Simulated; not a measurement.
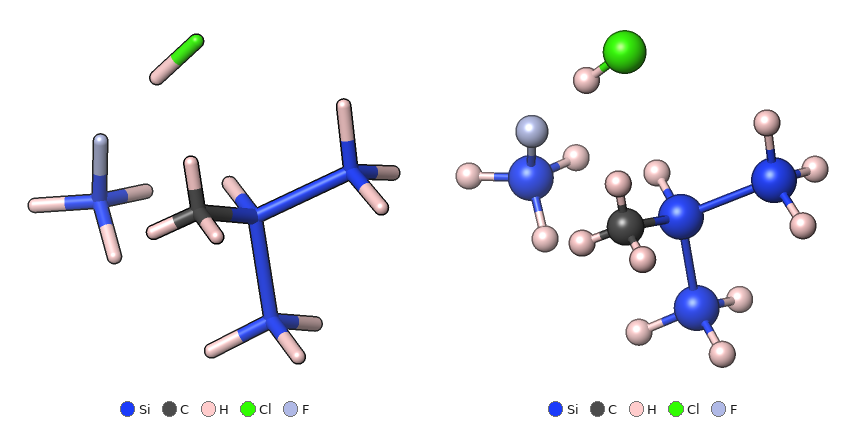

Two views of one molecule.

Computed geometry: PBE0-D4/def2-TZVP optimisation. No frequency run is at hand to confirm it as a minimum.

What is the molecular formula?

CH₁₄ClFSi₄, 21 atoms: 1 carbon, 14 hydrogen, 1 chlorine, 1 fluorine and 4 silicon. Judged by distances it falls into 3 fragments: CH10Si3, FH3Si, HCl.

Count the bonded pairs by element.

10 Si–H, 3 C–H, 2 Si–Si, 1 C–Si, 1 F–Si, 1 Cl–H. Sticks follow a distance rule.

Which point group does it belong to?

C1.

The PBE0-D4/def2-TZVP run behind this took 2.9 min of wall time on one NVIDIA H100 GPU, with 4 threads of AMD EPYC 7R13. Shared host and GPU; development build.
